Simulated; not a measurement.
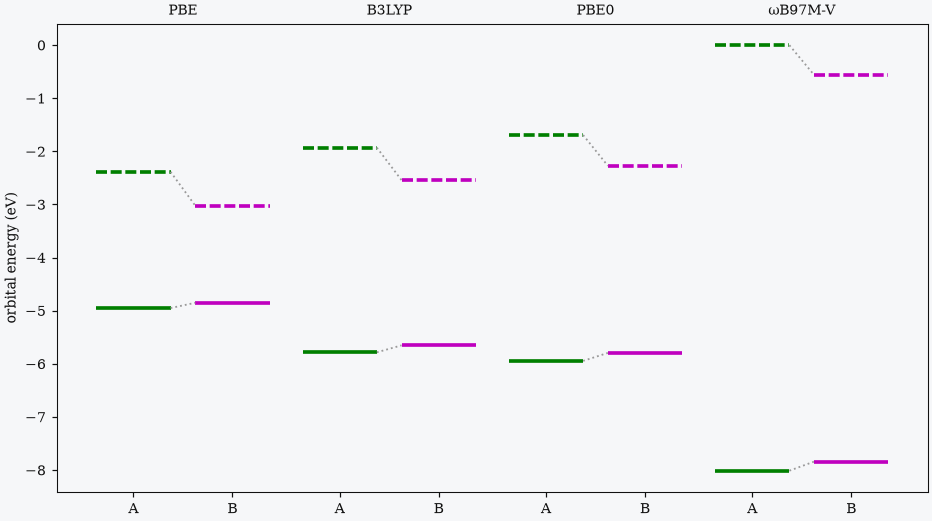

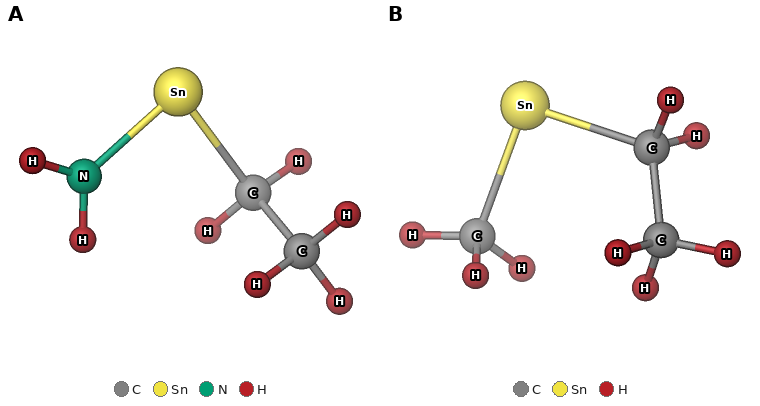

One change: A, C₂H₇NSn (SMILES C[CH2][Sn][NH2]), becomes B, C₃H₈Sn (SMILES C[CH2][Sn][CH3]). NH₂ on Sn is replaced by CH₃. HOMO (solid) and LUMO (dashed) computed in def2-TZVPP at PBE0-D4/def2-TZVP geometries, both minima by their frequencies, gas phase.

**What does the change do to HOMO and LUMO?**

PBE: the HOMO rises by 0.10 eV, the LUMO falls by 0.64 eV, and the separation goes from 2.56 to 1.83 eV. B3LYP: the HOMO rises by 0.13 eV, the LUMO falls by 0.61 eV, and the separation goes from 3.85 to 3.11 eV. PBE0: the HOMO rises by 0.15 eV, the LUMO falls by 0.58 eV, and the separation goes from 4.25 to 3.52 eV. ωB97M-V: the HOMO rises by 0.17 eV, the LUMO falls by 0.56 eV, and the separation goes from 8.01 to 7.28 eV.

**Do the functionals agree on the effect?**

They agree on the direction for both levels; the HOMO shift lies between 0.10 and 0.17 eV and the LUMO shift between −0.64 and −0.56 eV, while the separations themselves differ by up to 5.5 eV between functionals.

Note: core potentials past krypton; spin-orbit coupling is left out, and with Sn it can shift these values; one conformer of each flexible molecule.
